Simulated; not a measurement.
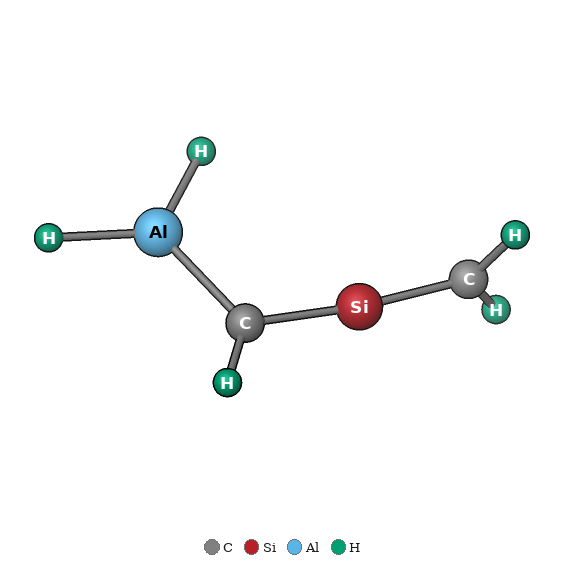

The computed structure is the end point of a PBE0-D4/def2-TZVP optimisation. No frequency run is at hand to confirm it as a minimum. Method: RKS B3LYP-D4/def2-TZVPP.

Computed properties:

The species is C2H5AlSi (`C=[Si]=[CH][AlH2]`).
- dispersion correction: −31.5 kJ/mol

Run time: the B3LYP-D4/def2-TZVPP run behind this (9 atoms in its input) took 4.6 s on 2 threads of Arm Neoverse V2. The host was shared, and the program was a development build.
